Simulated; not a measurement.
## Single-point calculation, with input and output: BH (charge −1)

- system: BH (borane(1)), charge −1, multiplicity 2
- method: CCSDT/def2-TZVPPD, UHF

The geometry is that of the parent species in another charge or spin state.

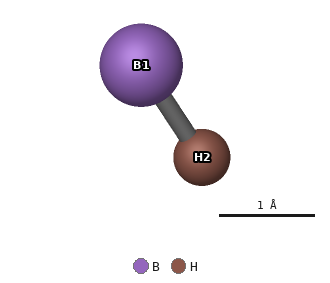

*The input geometry (ball-and-stick view, seen at an oblique angle; atoms are numbered from 1 in the order of the input).*

Bond lengths as drawn: B–H 1.23 Å.

## The input
```yaml
crystal:
  periodic: [false, false, false]
  atoms:
    - symbol: B
      position_ang: [0.000000, 0.000000, 0.000000]
    - symbol: H
      position_ang: [0.000000, 0.000000, 1.232400]
basis:
  gaussian: {orbitals: def2-TZVPPD.json}
total_charge: -1
magnetization: {spin_polarized: true, initial_magnetization: 1}
correlation: {method: ccsdt, frozen_orbitals: {B: 1, H: 0}}
accuracy: high
scf: {omitted_lower_state_checks: [cluster_reference, increment]}
```

Hardware: 1 thread of Arm Neoverse V2, 24 GiB of memory available, shared host.

Command:
```bash
dft run job.yaml --threads 1 --pin off --max-ram 3480MiB --events-out events.jsonl --progress --plain --runs-dir runs
```

## The program's output
```
Functional definition: HF
  name "HF"
  exchange = exact_x
  correlation = 0
these checks for a lower state are left out or cut short: cluster_reference, increment
691 factors; integrals over basis functions are off by at most 3.4e-9 eV
mean field evaluation 1: about -679.9079 eV, gradient 1.3e1 eV
mean field evaluation 2: about -679.9069 eV, gradient 1.3e1 eV
mean field evaluation 4: about -682.3146 eV, gradient 1.1e0 eV
mean field evaluation 8: about -682.3476 eV, gradient 1.1e-3 eV
mean field evaluation 16: about -682.3476 eV, gradient 5.5e-4 eV
mean field evaluation 32: about -682.4548 eV, gradient 7.4e-1 eV
mean field evaluation 64: about -682.3687 eV, gradient 5.7e0 eV
mean field evaluation 96: about -681.9400 eV, gradient 1.4e-8 eV
mean field evaluation 128: about -683.3131 eV, gradient 1.4e-8 eV
mean field evaluation 160: about -681.7810 eV, gradient 1.3e0 eV
mean field evaluation 192: about -683.3131 eV, gradient 3.8e-4 eV
mean field evaluation 224: about -682.3476 eV, gradient 4.6e-4 eV
mean field -683.38112124 eV, -25.1137929932 hartree, gradient 2.8e-8 eV, S^2 1.104225; 18 other end points of the search recorded, 0 dependent functions left out
1 core orbitals not correlated: weight in the atoms' cores, before any rotation towards them, 1.000 or more for the frozen orbitals, at most 0.000 for the correlated occupied ones
reference -683.38112124 eV, -25.1137929932 hartree; 3, 2 occupied and 50, 51 virtual orbitals, 691 factors
second order -2.21553750 eV of doubles, -0.00000000 eV of singles
cycle   1  -2.59496301 eV  change   -3.8e-1 eV  update   6.7e-2
cycle   2  -2.89237403 eV  change   -3.0e-1 eV  update   4.2e-2
cycle   3  -2.93625489 eV  change   -4.4e-2 eV  update   2.8e-2
cycle   4  -3.00153795 eV  change   -6.5e-2 eV  update   2.3e-2
cycle   5  -3.03813696 eV  change   -3.7e-2 eV  update   1.5e-2
cycle   6  -3.05649116 eV  change   -1.8e-2 eV  update   1.0e-2
cycle   7  -3.06986733 eV  change   -1.3e-2 eV  update   6.9e-3
cycle   8  -3.07332619 eV  change   -3.5e-3 eV  update   5.3e-3
cycle   9  -3.07471708 eV  change   -1.4e-3 eV  update   4.4e-3
cycle  10  -3.08125162 eV  change   -6.5e-3 eV  update   3.3e-3
cycle  11  -3.08559334 eV  change   -4.3e-3 eV  update   2.2e-3
cycle  12  -3.08561862 eV  change   -2.5e-5 eV  update   1.1e-3
cycle  13  -3.08543396 eV  change    1.8e-4 eV  update   6.3e-4
cycle  14  -3.08516560 eV  change    2.7e-4 eV  update   3.0e-4
cycle  15  -3.08492904 eV  change    2.4e-4 eV  update   1.8e-4
cycle  16  -3.08484268 eV  change    8.6e-5 eV  update   9.9e-5
cycle  17  -3.08478825 eV  change    5.4e-5 eV  update   5.1e-5
cycle  18  -3.08478236 eV  change    5.9e-6 eV  update   3.2e-5
cycle  19  -3.08479476 eV  change   -1.2e-5 eV  update   2.2e-5
cycle  20  -3.08480881 eV  change   -1.4e-5 eV  update   1.1e-5
cycle  21  -3.08481939 eV  change   -1.1e-5 eV  update   6.1e-6
cycle  22  -3.08482720 eV  change   -7.8e-6 eV  update   3.6e-6
cycle  23  -3.08483053 eV  change   -3.3e-6 eV  update   1.9e-6
cycle  24  -3.08483107 eV  change   -5.5e-7 eV  update   1.0e-6
cycle  25  -3.08483060 eV  change    4.7e-7 eV  update   7.0e-7
cycle  26  -3.08482992 eV  change    6.8e-7 eV  update   5.1e-7
cycle  27  -3.08482946 eV  change    4.6e-7 eV  update   3.6e-7
cycle  28  -3.08482918 eV  change    2.8e-7 eV  update   2.3e-7
cycle  29  -3.08482898 eV  change    2.0e-7 eV  update   1.5e-7
cycle  30  -3.08482890 eV  change    8.7e-8 eV  update   9.5e-8
cycle  31  -3.08482882 eV  change    8.0e-8 eV  update   5.9e-8
cycle  32  -3.08482882 eV  change   -3.7e-9 eV  update   4.3e-8
cycle  33  -3.08482882 eV  change    1.5e-9 eV  update   3.2e-8
cycle  34  -3.08482880 eV  change    1.4e-8 eV  update   1.8e-8
cycle  35  -3.08482880 eV  change   1.2e-10 eV  update   1.1e-8
cycle  36  -3.08482881 eV  change   -7.5e-9 eV  update   6.3e-9
cycle  37  -3.08482882 eV  change   -9.1e-9 eV  update   3.8e-9
cycle  38  -3.08482882 eV  change   -4.6e-9 eV  update   2.2e-9
cycle  39  -3.08482883 eV  change   -2.4e-9 eV  update   1.2e-9
cycle  40  -3.08482883 eV  change   -1.0e-9 eV  update  6.4e-10
cycle  41  -3.08482883 eV  change  -3.3e-10 eV  update  3.1e-10
Total energy: -686.46595007 eV, -25.2271583617 hartree
Checks for a lower state left out: cluster_reference, increment
```

## Key numbers

```json
{"quantity": "outcome", "value": "converged"}
{"quantity": "total energy", "value": "−25.227158 hartree"}
{"quantity": "SCF energy", "value": "−25.113793 hartree"}
{"quantity": "MP2 energy", "value": "−25.195212 hartree"}
{"quantity": "correlation energy", "value": "−0.113365 hartree"}
{"quantity": "basis functions", "value": "54"}
{"quantity": "T1 diagnostic", "value": "0.122"}
{"quantity": "⟨S²⟩", "value": "1.104"}
{"quantity": "SCF solution under orbital rotations", "value": "stable"}
{"quantity": "wall time", "value": "22 s"}
{"quantity": "peak memory", "value": "0.29 GiB"}
```

## Notes

⟨S²⟩ is 1.10 against 0.75 for a pure state: the solution is spin-contaminated.
